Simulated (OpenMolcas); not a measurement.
# Single-point calculation, with input and output: BHCl$_{2}$ (charge +1) (part 1 of 2)

The run: single-point calculation of BHCl$_{2}$, charge +1, multiplicity 2. Method and program: HF/STO-3G, ROHF (OpenMolcas 26.06).

The geometry is that of the parent species in another charge or spin state. The geometry comes from this level: GFN2-xTB.

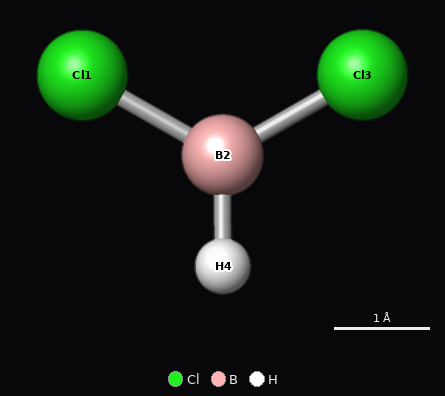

**Figure 1.** The structure (ball-and-stick view, seen on its broad side; atoms are numbered from 1 in the order of the input). Bond lengths as drawn: B–Cl 1.70 Å and B–H 1.17 Å.

## Input
```
&GATEWAY
 BasLib=$CurrDir
 Coord
 4
 angstrom
 Cl      -1.497150      -0.669100      -0.016060
 B        0.010160       0.117640      -0.055190
 Cl       1.368780      -0.598620       0.674810
 H        0.118210       1.150080      -0.603560
 Basis=STO-3G
 Group=NoSym

&SEWARD

&SCF
 UHF
 Charge=1
 Spin=2
 Scramble=0.25
 PrOrbitals=1 1

&RASSCF
 FileOrb=$Project.UnaOrb
 Spin=2
 Nactel=1 0 0
 Inactive=19
 Ras2=1
 OutOrbitals=Canonical
 OrbListing=Nothing
```

Hardware: 1 thread of Intel Xeon (Granite Rapids), 64 GiB of memory available, shared host.

Run as:
```bash
export MOLCAS_MEM=1860
pymolcas step1.input > step1.log
```

## The program's output
```
--- Start Module: gateway ---

                                              &GATEWAY

                       available to each process: 1.9 GB of memory, 1 thread

 Basis Set     1 Label: CL.STO-3G
 Basis set is read from library:.
 basistype.tbl is not found

 Basis Set     2 Label: B.STO-3G
 Basis set is read from library:.
 basistype.tbl is not found

 Basis Set     3 Label: CL.STO-3G
 Basis set is read from library:.
 basistype.tbl is not found

 Basis Set     4 Label: H.STO-3G
 Basis set is read from library:.
 basistype.tbl is not found

++    Symmetry information:
      ---------------------

                    Character Table for C1

                             E
                    a        1  x, y, xy, Rz, z, xz, Ry, yz, Rx, I
--

++    Basis set information:
      ----------------------

      Basis set label: CL.STO-3G.........

      Electronic valence basis set:
      ------------------
      Associated Effective Charge  17.000000 au
      Associated Actual Charge     17.000000 au
      Nuclear Model: Point charge

      Shell  nPrim  nBasis  Cartesian Spherical Contaminant
         s       9       3        X
         p       6       2        X

      Basis set label: B.STO-3G.........

      Electronic valence basis set:
      ------------------
      Associated Effective Charge   5.000000 au
      Associated Actual Charge      5.000000 au
      Nuclear Model: Point charge

      Shell  nPrim  nBasis  Cartesian Spherical Contaminant
         s       6       2        X
         p       3       1        X

      Basis set label: CL.STO-3G.........

      Electronic valence basis set:
      ------------------
      Associated Effective Charge  17.000000 au
      Associated Actual Charge     17.000000 au
      Nuclear Model: Point charge

      Shell  nPrim  nBasis  Cartesian Spherical Contaminant
         s       9       3        X
         p       6       2        X

      Basis set label: H.STO-3G.........

      Electronic valence basis set:
      ------------------
      Associated Effective Charge   1.000000 au
      Associated Actual Charge      1.000000 au
      Nuclear Model: Point charge

      Shell  nPrim  nBasis  Cartesian Spherical Contaminant
         s       3       1        X
--

++    Molecular structure info:
      -------------------------

                    ************************************************
                    **** Cartesian Coordinates / bohr, angstrom ****
                    ************************************************

     Center  Label                x              y              z                     x              y              z
        1      CL1             -2.829203      -1.264416      -0.030349             -1.497150      -0.669100      -0.016060
        2      B2               0.019200       0.222307      -0.104294              0.010160       0.117640      -0.055190
        3      CL3              2.586619      -1.131228       1.275206              1.368780      -0.598620       0.674810
        4      H4               0.223385       2.173336      -1.140563              0.118210       1.150080      -0.603560

                    ***************************************
                    *    InterNuclear Distances / bohr    *
                    ***************************************

               1 CL1           2 B2            3 CL3           4 H4
    1 CL1      0.000000
    2 B2       3.213909        0.000000
    3 CL3      5.572553        3.213522        0.000000
    4 H4       4.729589        2.218571        4.726623        0.000000

                    *******************************************
                    *    InterNuclear Distances / angstrom    *
                    *******************************************

               1 CL1           2 B2            3 CL3           4 H4
    1 CL1      0.000000
    2 B2       1.700728        0.000000
    3 CL3      2.948868        1.700522        0.000000
    4 H4       2.502790        1.174017        2.501221        0.000000
--

            Nuclear Potential Energy            114.20434183 au

--- Stop Module: gateway /rc=_RC_ALL_IS_WELL_ ---

--- Start Module: seward ---

                                              &SEWARD

                       available to each process: 1.9 GB of memory, 1 thread

               SEWARD will generate:
                  Multipole Moment integrals up to order  2
                  Kinetic Energy integrals
                  Nuclear Attraction integrals (point charge)
                  One-Electron Hamiltonian integrals
                  Velocity integrals
                  Orbital angular momentum around ( -0.0982  -0.9656   0.5031 )
                  Velocity quadrupole around ( -0.0982  -0.9656   0.5031 )
                  Two-Electron Repulsion integrals

                   Integrals are discarded if absolute value <: 1.00E-14
                   Integral cutoff threshold is set to       <: 1.00E-16

            Nuclear Potential Energy            114.20434183 au

      Basis set specifications :
      Symmetry species         a
      Basis functions           24

--- Stop Module: seward /rc=_RC_ALL_IS_WELL_ ---

--- Start Module: scf ---

                                                &SCF

                       available to each process: 1.9 GB of memory, 1 thread

++    Input section:
      --------------

      Header of the integral files:

      Cartesian coordinates in angstrom:
      -----------------------------------------------------
      No.  Label        X            Y            Z
      -----------------------------------------------------
       1   CL1       -1.49715000  -0.66910000  -0.01606000
       2   B2         0.01016000   0.11764000  -0.05519000
       3   CL3        1.36878000  -0.59862000   0.67481000
       4   H4         0.11821000   1.15008000  -0.60356000
      -----------------------------------------------------
      Nuclear repulsion energy =  114.20434183
--

++    Orbital specifications:
      -----------------------

      Symmetry species               1
                                     a
      Frozen orbitals                0
      Start temperature = 0.500
      End temperature   = 0.010
      Temperature Factor= 0.460
      Deleted orbitals               0
      Total number of orbitals      24
      Number of basis functions     24
--

      Molecular charge                           1.000

++    Optimization specifications:
      ----------------------------

      SCF Algorithm: Conventional USCF
      D(i)-D(i-1) density differences are used
      Number of density matrices in core                 5
      Maximum number of NDDO SCF iterations            400
      Maximum number of HF SCF iterations              400
      Threshold for SCF energy change             1.00E-09
      Threshold for density matrix                1.00E-04
      Threshold for Fock matrix                   1.50E-04
      Threshold for linear dependence             1.00E-09
      Threshold at which DIIS is turned on        1.50E-01
      Maximum depth in the DIIS procedure                5
      Maximum depth in the BFGS Hessian update          30
      Threshold at which QNR/C2DIIS is turned on  7.50E-02
      Threshold for Norm(delta) (QNR/C2DIIS)      1.00E-03
      All orbitals punched on: UHFORB
--

      Input vectors read from INPORB
      Orbital file label: *Guess orbitals
      Start orbitals are scrambled in order to introduce symmetry breaking

++ Convergence information
                               UHF SCF        iterations: Energy and convergence statistics

Iter     Tot. SCF        One-elec.       Two-elec.     Energy      Max Dij or  Max Fij      DNorm      TNorm      AccCon     Time
         Energy          Energy          Energy        Change      Delta Norm                                                in Sec.
   1  -929.345758060 -1499.434147701   455.884047813   0.00E+00    1.79E-01*   1.40E+01*    1.11E+01   1.20E+02   None         0.
   2  -931.925420995 -1507.383825495   461.254062671  -2.58E+00*   2.96E-01*   3.82E-01*    5.55E+00   1.21E+02   EDIIS        0.
   3  -933.167297489 -1503.556026034   456.184386716  -1.24E+00*   1.87E-01*   1.02E-01*    4.61E+00   1.20E+02   EDIIS        0.
   4  -933.576648911 -1505.487553306   457.706562566  -4.09E-01*   4.63E-01*   1.36E-01*    1.88E+00   1.20E+02   EDIIS        0.
   5  -933.666544622 -1504.710012191   456.839125741  -8.99E-02*   3.05E-01*   8.16E-02*    1.46E+00   1.20E+02   EDIIS        0.
   6  -933.755696170 -1505.114743584   457.154705586  -8.92E-02*   1.16E-01*   1.01E-01*    1.33E+00   1.20E+02   EDIIS        0.
   7  -933.770583294 -1504.952551036   456.977625913  -1.49E-02*   1.37E-01*   2.24E-02*    5.71E-01   1.20E+02   EDIIS        0.
   8  -933.773360012 -1504.957343351   456.979641510  -2.78E-03*   9.87E-02*   1.24E-02*    2.34E-01   1.20E+02   EDIIS        0.

       Fermi aufbau procedure completed!
      nOcc(alpha)=   20
      nOcc(beta) =   19

   9  -933.775316364 -1504.907896273   456.928238080  -1.96E-03*   1.02E-01*   6.00E-03*    1.79E-01   1.20E+02   c2DIIS       0.
  10  -933.776115549 -1504.896235991   456.915778613  -7.99E-04*   1.02E-01*   4.19E-03*    1.76E-01   1.20E+02   c2DIIS       0.
  11  -933.776661215 -1504.886707464   456.905704419  -5.46E-04*   8.51E-02*   1.66E-01*    1.74E-01   1.20E+02   c2DIIS       0.
  12  -933.779559311 -1504.583952156   456.600051016  -2.90E-03*   9.71E-02*   8.11E-02*    7.77E-01   1.20E+02   c2DIIS       0.
  13  -933.780343398 -1504.809207091   456.824521865  -7.84E-04*   8.91E-02*   6.53E-03*    2.10E-01   1.20E+02   c2DIIS       0.
  14  -933.781067119 -1504.791227684   456.805818736  -7.24E-04*   2.49E-02*   7.07E-02*    1.88E-01   1.20E+02   c2DIIS       0.
  15  -933.784305725 -1504.630778484   456.642130930  -3.24E-03*   2.75E-02*   3.63E-03*    9.13E-02   1.20E+02   QNRc2DIIS    0.
  16  -933.784430160 -1504.624453507   456.635681518  -1.24E-04*   4.10E-02*   1.79E-03*    4.36E-02   1.20E+02   QNRc2DIIS    0.
  17  -933.784519375 -1504.632690944   456.643829739  -8.92E-05*   2.17E-02*   1.44E-03*    6.16E-02   1.20E+02   QNRc2DIIS    0.
  18  -933.784543261 -1504.638005556   456.649120466  -2.39E-05*   1.53E-02*   1.25E-03*    3.29E-02   1.20E+02   QNRc2DIIS    0.
  19  -933.784553966 -1504.641804071   456.652908276  -1.07E-05*   1.62E-02*   1.10E-03*    2.30E-02   1.20E+02   QNRc2DIIS    0.
  20  -933.784572477 -1504.644809144   456.655894838  -1.85E-05*   2.28E-02*   9.64E-04*    2.41E-02   1.20E+02   QNRc2DIIS    0.
  21  -933.784592299 -1504.647300064   456.658365936  -1.98E-05*   5.59E-02*   7.93E-04*    3.16E-02   1.20E+02   QNRc2DIIS    0.
  22  -933.784631292 -1504.645068415   456.656095294  -3.90E-05*   1.18E-02*   4.85E-04*    7.78E-02   1.20E+02   QNRc2DIIS    0.
  23  -933.784635931 -1504.644568788   456.655591028  -4.64E-06*   1.25E-02*   4.21E-04*    1.72E-02   1.20E+02   QNRc2DIIS    0.
  24  -933.784640110 -1504.643985533   456.655003594  -4.18E-06*   5.41E-03*   2.37E-04*    1.88E-02   1.20E+02   QNRc2DIIS    0.
  25  -933.784641159 -1504.643504885   456.654521898  -1.05E-06*   6.57E-03*   1.80E-04*    8.16E-03   1.20E+02   QNRc2DIIS    0.
  26  -933.784642222 -1504.641934427   456.652950376  -1.06E-06*   6.19E-04    3.62E-05     1.02E-02   1.20E+02   QNRc2DIIS    0.
  27  -933.784642253 -1504.641840336   456.652856254  -3.05E-08*   4.41E-04    2.46E-05     1.01E-03   1.20E+02   QNRc2DIIS    0.
  28  -933.784642266 -1504.641804391   456.652820296  -1.29E-08*   5.89E-05    6.56E-06     7.86E-04   1.20E+02   QNRc2DIIS    0.
  29  -933.784642266 -1504.641803577   456.652819482  -4.74E-10    5.64E-05    3.40E-06     9.84E-05   1.20E+02   QNRc2DIIS    0.

       Convergence after  29 Iterations
--

 *****************************************************************************************************************************
 *                                             SCF/KS-DFT Program, Final results                                             *
 *                                                       Final Results                                                       *
 *****************************************************************************************************************************

::    Total SCF energy                               -933.7846422661
      One-electron energy                           -1504.6418035772
      Two-electron energy                             456.6528194822
      Nuclear repulsion energy                        114.2043418289
      Kinetic energy (interpolated)                   915.8293616401
      Virial theorem                                    1.0196054870
      Total spin, S(S+1)                                0.7533637875
      Total spin, S                                     0.5016804818
      Max non-diagonal density matrix element           0.0000277293
      Max non-diagonal Fock matrix element              0.0000049193

      All orbitals with orbital energies smaller than  E(LUMO)+0.5 are printed

++    Molecular orbitals:
      -------------------

      Title: UHF orbitals (alpha)

      Molecular orbitals for symmetry species 1: a

          Orbital            1         2         3         4         5         6         7         8         9        10
          Energy         -104.3184 -104.0413  -10.9700  -10.7107   -8.4265   -8.4093   -8.4036   -8.1560   -8.1492   -8.1481
          Occ. No.          1.0000    1.0000    1.0000    1.0000    1.0000    1.0000    1.0000    1.0000    1.0000    1.0000

          Orbital           11        12        13        14        15        16        17        18        19        20
          Energy           -7.8678   -1.5181   -1.3252   -0.9970   -0.9500   -0.8791   -0.8594   -0.7709   -0.6946   -0.6714
          Occ. No.          1.0000    1.0000    1.0000    1.0000    1.0000    1.0000    1.0000    1.0000    1.0000    1.0000
```

Cost: the OpenMolcas run behind this (4 atoms in its input) took 1.9 s (wall time) on one thread of Intel Xeon 6975P-C (Granite Rapids). The machine was shared, so the time is rough.
